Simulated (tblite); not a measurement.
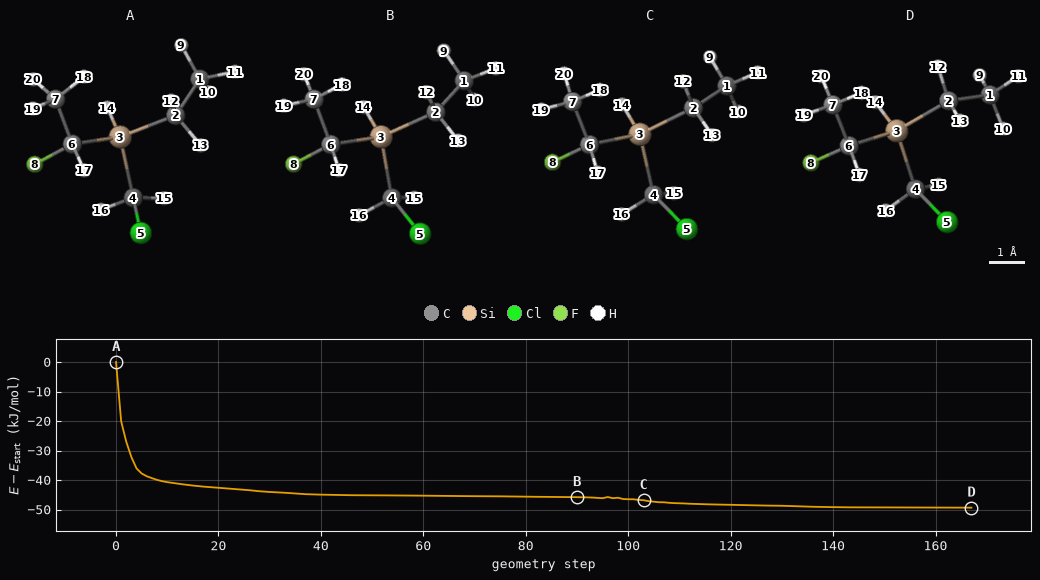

Frames of a relaxation of C$_{5}$H$_{12}$ClFSi, marked on the history of the run. The picture is a ball-and-stick view, seen at a tilt.

Level of theory: GFN2-xTB geometry optimisation, gas phase in tblite. 

Describe the path.

Answer. The energy falls by 49.4 kJ/mol in 167 geometry steps. The largest move after the best rigid fit is that of H9, 1.37 Å. By element the largest moves are H 1.37 Å, Cl 0.91 Å, C 0.54 Å, Si 0.20 Å, F 0.12 Å. Near-neighbour distances that change, for instance: Si3–C6 1.842 → 1.925 Å, C2–Si3 1.856 → 1.902 Å, C1–H10 1.124 → 1.087 Å, C1–C2 1.501 → 1.527 Å. Bond angles that change, for instance: Si3–C4–H16 105.9° → 112.6°, H15–C4–H16 114.5° → 108.6°, Cl5–C4–H15 112.4° → 106.7°. Among other motions, groups turn about C2–Si3 by about 55°. The run took 1.5 s on 1 thread of Arm Neoverse V1, with other jobs on the host. From step 0 to 90: Cl5 moves most (0.64 Å), energy −45.8 kJ/mol. From step 90 to 103: H9 moves most (0.38 Å), energy −1.04 kJ/mol. From step 103 to 167: H atoms move most (0.68 Å), energy −2.53 kJ/mol.
